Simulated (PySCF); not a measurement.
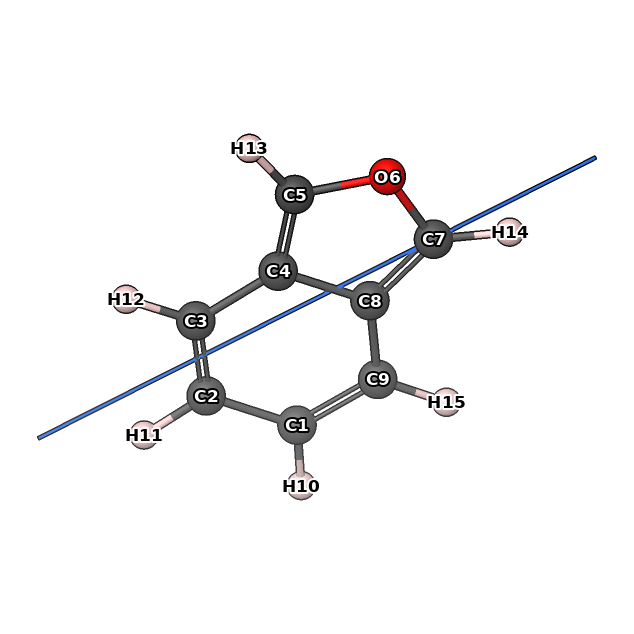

A line through the centre of mass is drawn in. Depth is shown by fading: the farther an atom, the more it takes the colour of the background. Computed geometry: PBE0-D3(BJ)/def2-SVP optimisation. No frequency run is at hand to confirm it as a minimum.

Q: Is the line a proper rotation axis of the structure, and of what order?

A: No. The point group is C2v, with 1 C2 axis and 2 mirror planes, and this line isn't one of its proper axes.

Cost: the PBE0-D3(BJ)/def2-SVP geometry optimisation behind this (15 atoms in its input) needed 65 s (wall time) on one thread (processor not recorded).
